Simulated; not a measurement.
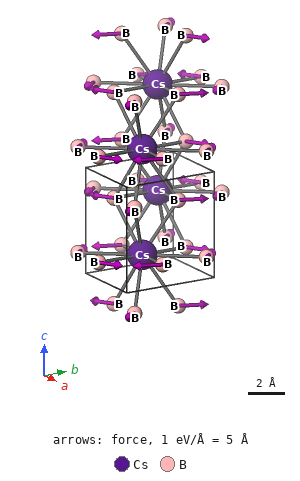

Starting geometry of solid CsB$_{3}$ (a generated structure, set up in P6_3/mmc) (coarse preliminary run) with the computed forces as purple arrows. A ball-and-stick model of the cell of the calculation, repeated 1 × 1 × 2 with one cell outlined, seen slightly off an axis.

Level of theory: DFT PBE, scalar-relativistic, plane waves, PAW. Set-up: plane-wave cutoff 420 eV; k-point mesh 3 × 3 × 4; occupations gaussian; smearing width 0.1 eV; no spin polarisation; cell and atoms relaxed; force threshold 0.04 eV/Å; at most 70 steps.

**Is this structure relaxed? If not, where do the atoms go?**

It isn't relaxed: the largest force vector, on B atoms, is 0.36 eV/Å. The atoms end up moving mostly along the starting forces (cosine between the two patterns 1.00). After 14 accepted moves (17 points after the start) the energy has fallen by 2716 meV per atom. The largest force component goes from 0.36 to 0.017 eV/Å. Pressure: −4.26 GPa at the start and 0.00 GPa at the end. The line search rejected the trial steps at points 12, 15 of the run, counted from 0. At 1 point the geometry stayed and the basis and grid were re-selected for the new cell (energy shift of 1.1 meV per atom at most each time). The largest moves relative to the cell, 0.99 Å, are those of B atoms. Cs stays in place. The volume changes by −50.7 %, with a = b 7.345 → 6.891 Å (−6.2 %), c 5.997 → 3.360 Å (−44.0 %). Some distances before and after: Cs–Cs 5.997 → 3.360 Å, B–B 3.673 → 1.739 Å, B–B 3.673 → 1.957 Å, B–Cs 3.673 → 3.416 Å. Among the angles between lasting bonds that change: Cs–B–Cs 109.5° → 58.9°, Cs–B–Cs 180.0° → 148.1°, Cs–B–Cs 90.0° → 76.2°. The space group stays P6_3/mmc (No. 194).

Time and hardware: the PBE cell relaxation behind this (8 atoms in its input) needed 2.6 min of wall time on one thread of Arm Neoverse N1, with a peak memory of 0.55 GiB. Command: `dft run input.yaml --threads 1 --pin off --max-ram 2048MiB --backend cpu --events-out ev --progress --plain --runs-dir out`. The host was shared, and the program was a development build.
